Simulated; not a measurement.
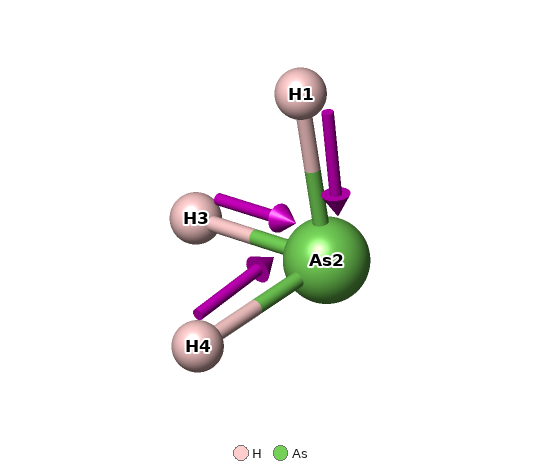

The arrows show one normal mode. Harmonic vibrations computed with RKS PBE0-D4/def2-TZVP at a stationary point of the same level.

Describe the motion.

Mostly in-phase stretching of 3 As–H bonds.

Estimate its harmonic wavenumber.

2215 cm⁻¹; it is mode 4 of 6 counted from the lowest.

Cost: the PBE0-D4/def2-TZVP vibrational analysis behind this (4 atoms in its input) took 2.5 s on 8 threads of Arm Neoverse V2. The host was shared, so the time is rough. The program was a development build.
